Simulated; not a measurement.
CH$_{4}$Cl$_{3}$NTi

The calculation's input:

```
crystal:
  periodic: [false, false, false]
  atoms:
    - {symbol: C, position_ang: [0.633377, -1.226805, 0.553875]}
    - {symbol: N, position_ang: [0.405649, 0.200753, 0.515026]}
    - {symbol: Ti, position_ang: [-0.690056, 1.066893, -0.666101]}
    - {symbol: Cl, position_ang: [-2.703150, 0.223488, -0.422477]}
    - {symbol: Cl, position_ang: [0.035913, 0.600993, -2.685791]}
    - {symbol: Cl, position_ang: [-0.580285, 3.192967, -0.179385]}
    - {symbol: H, position_ang: [0.050876, -1.720281, -0.226536]}
    - {symbol: H, position_ang: [1.688189, -1.462876, 0.381339]}
    - {symbol: H, position_ang: [0.326026, -1.649195, 1.515760]}
    - {symbol: H, position_ang: [0.916561, 0.722863, 1.217191]}
basis:
  gaussian: {orbitals: def2-TZVPP}
hamiltonian: {xc: pbe0, dispersion: d4}
output: {orbitals: {seedname: orbitals}}
```

Launched as:

```sh
dft run in.yaml --threads 4 --pin off --events-out ev --progress --plain --max-ram 11315MiB
```

Geometry: PBE0-D4/def2-TZVP.

All numbers below come from RKS PBE0-D4/def2-TZVPP.

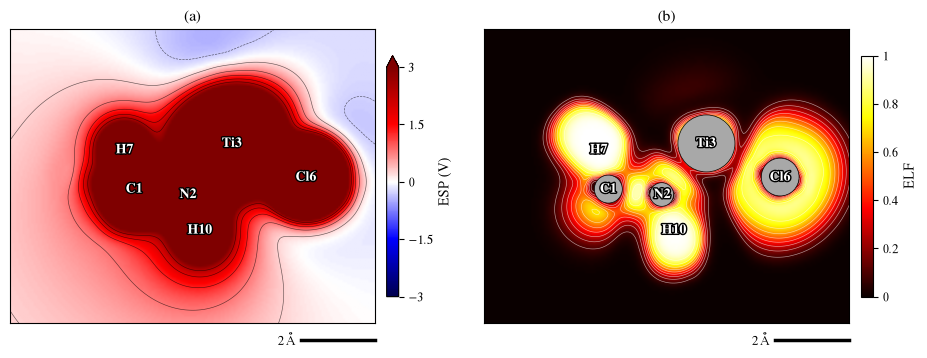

Figure 1. (a) electrostatic potential; (b) electron localisation function on the plane of atoms N2, C1 and H7. Grey discs cover the atomic cores in the ELF map.

### Describe what can be read from this map.

Atoms in the plane: C, N, Ti, Cl and H.
C–N (1.45 Å): the ELF peaks at about 0.90 between the atoms; a shared electron pair.
Ti–N (1.83 Å): the ELF peaks at about 0.85 in the valence shell of N, 0.6 Å from its nucleus, and is about 0.40 at the midpoint.
Ti–Cl (2.18 Å): the ELF peaks at about 0.85 in the valence shell of Cl, 0.8 Å from its nucleus, and is about 0.45 at the midpoint.
N–H (1.01 Å): the ELF climbs to about 1 towards the hydrogen, as it does in any bond to H: an ordinary covalent bond to hydrogen.
C–H (1.09 Å): the ELF climbs to about 1 towards the hydrogen (an ordinary covalent bond to hydrogen).
In this plane, outside the dense part of the molecule, the potential is most negative (−0.5 V) near Cl4, which lies off the plane.

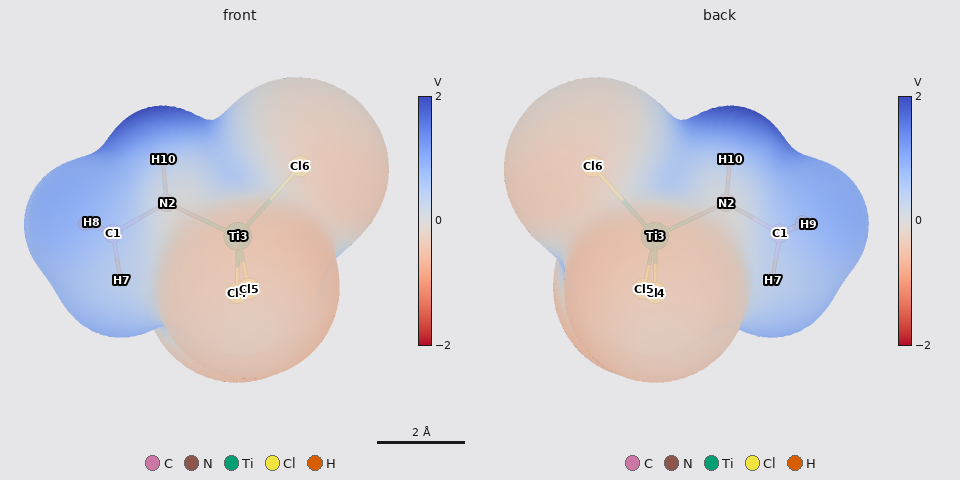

Figure 2. The molecular electrostatic potential painted on the density surface at 0.001 e/bohr³, seen from the front and from behind; the colour scale runs from red (negative) to blue (positive).

### Where is the surface potential most negative and most positive?

The most negative region (about −0.5 V) lies over Cl4 and Cl5, the most positive (about +1.9 V) over H10.

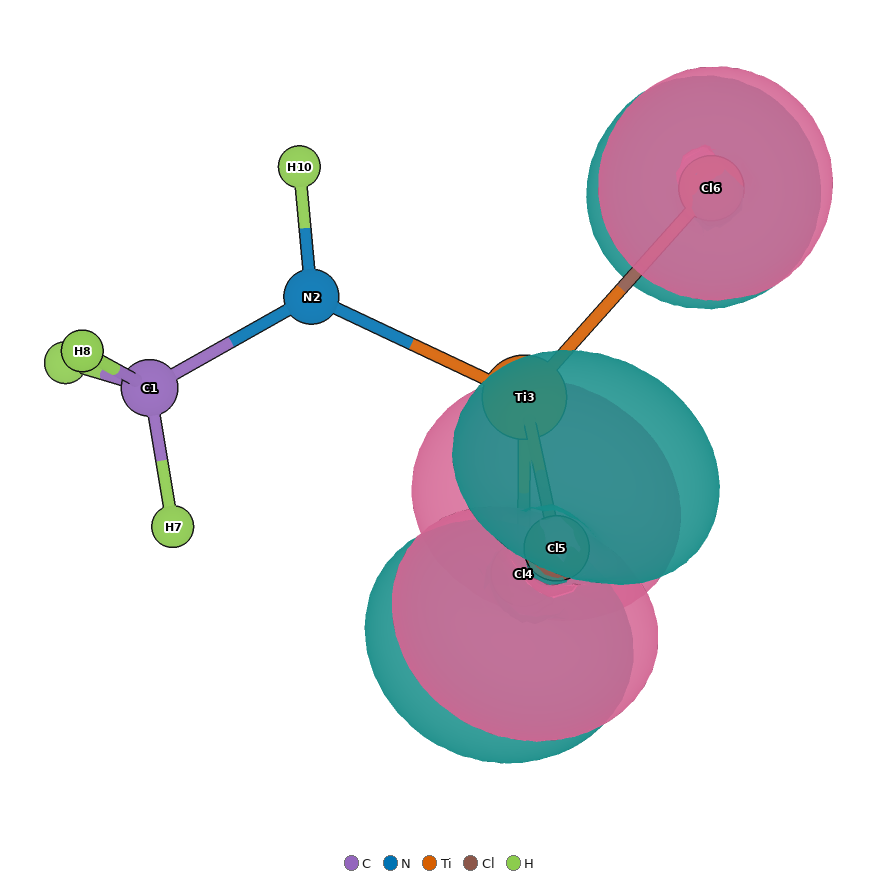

Figure 3. The HOMO−1 at ±0.1 Å⁻³ᐟ² (teal and pink are the two phases), seen across its widest extent.

### Where does this orbital lie, and at what energy?

Its weight (Hirshfeld) is mainly on Cl4 (about 40 %), Cl5 (about 40 %) and Cl6 (about 20 %); largely a combination of lone pairs on Cl4, Cl5 and Cl6. Its energy is −9.02 eV.

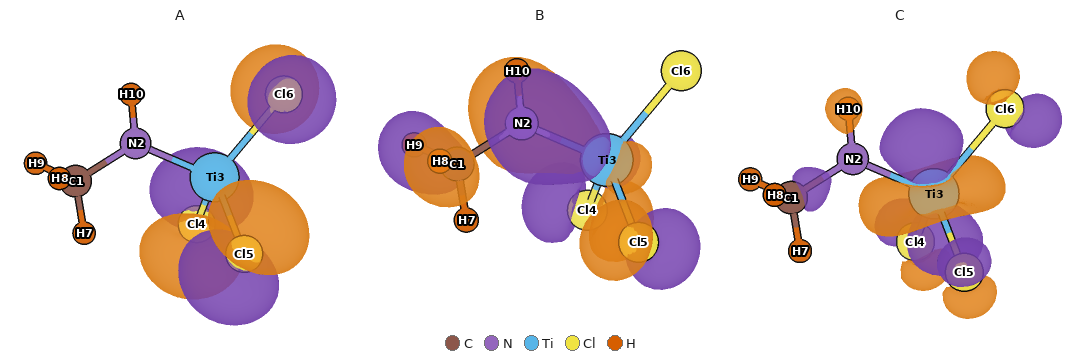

Figure 4. Three frontier orbitals at ±0.1 Å⁻³ᐟ² (orange and purple are the two phases), in no order.

### Which picture is the HOMO−1, the HOMO and the LUMO?

A is the HOMO−1 (−9.02 eV). It lies mainly on Cl4 (about 40 %), Cl5 (about 40 %) and Cl6 (about 20 %); largely a combination of lone pairs on Cl4, Cl5 and Cl6. B is the HOMO (−7.99 eV). Its weight (Hirshfeld) is mainly on N2 (about 45 %), Ti3 (about 10 %), Cl4 (about 10 %), Cl5 (about 10 %) and C1 (about 10 %). C is the LUMO (−2.99 eV). Its weight (Hirshfeld) is mainly on Ti3 (about 75 %) and Cl6 (about 10 %).

### What is the HOMO–LUMO gap?

5.00 eV between the orbital energies.

The PBE0-D4/def2-TZVPP single point behind this (10 atoms in its input) took 9 s (wall time) on 4 threads of Arm Neoverse V2. The host was shared, so the time is rough. The program was a development build.
